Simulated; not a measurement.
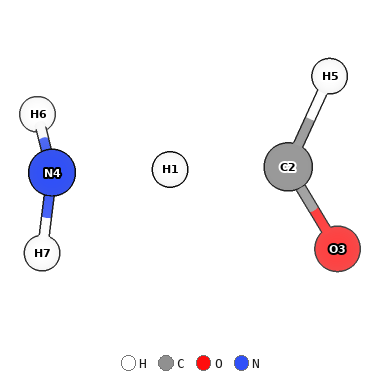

The system is the reacting system CH₄NO (fragments CH₂O + H₂N where the first distance is long, H₃N + CHO where the second is long), spin multiplicity 2; the picture shows the reference structure. First axis: distance H1–N4 (bond that forms). Second axis: distance H1–C2 (bond that breaks). Relaxed at each point: all other coordinates. The scan uses a 9 × 9 grid. At 14 points there is no value. Points are written as (first, second). All energies are given in kJ/mol relative to the lowest grid point. Method: UKS r2SCAN-D4/def2-SVP.

Its coordinates:

```xyz
7

H     0.3337    0.2909    0.0068
C    -0.2784   -0.0542   -1.2000
O    -0.1976   -1.1336   -1.6878
N     0.6034    0.3529    1.3175
H    -0.9427    0.7659   -1.6123
H    -0.3529    0.4168    1.6974
H     0.8346   -0.6387    1.4782
```

Range: distance H1–N4 (bond that forms) from 0.918 to 2.718 Å; distance H1–C2 (bond that breaks) from 0.963 to 2.163 Å.

Question: What will the energy surface look like?

Answer: The lowest grid point is at (1.052 Å, 2.163 Å). It lies in a valley that leaves the map towards separated partners. Some other grid points that lie below all their computed neighbours, which need not make them true minima: (1.675 Å, 1.175 Å) (73 kJ/mol higher). The highest grid point, (0.918 Å, 0.963 Å), lies 437 kJ/mol above the lowest.

```csv
"second ↓, first →",0.918,1.052,1.236,1.446,1.675,1.918,2.174,2.441,2.718
2.163,27,0,57,152,244,–,–,–,–
1.979,33,3,55,143,225,280,311,–,–
1.801,43,8,53,129,197,241,264,275,–
1.630,61,19,51,110,162,194,210,219,–
1.468,90,37,51,90,123,144,155,161,–
1.315,138,69,61,74,89,100,106,110,–
1.175,212,124,88,75,73,74,77,79,–
1.052,319,211,146,109,91,84,83,83,–
0.963,437,312,226,170,142,129,118,–,–
```

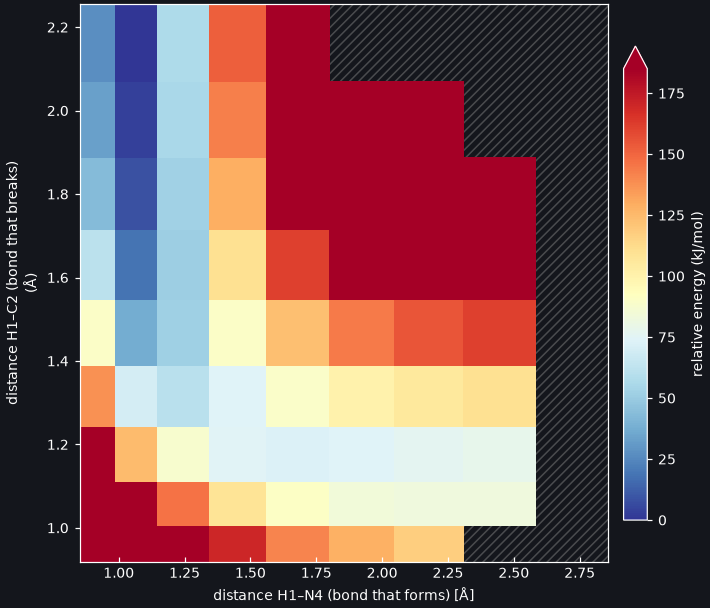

In the figure: one coloured cell a grid point, one colour for all values above the top of the scale, hatched blanks where no value was computed.

Time for the 67 points that were run: 39 min on 1 thread of Arm Neoverse V2, with other jobs on the host.
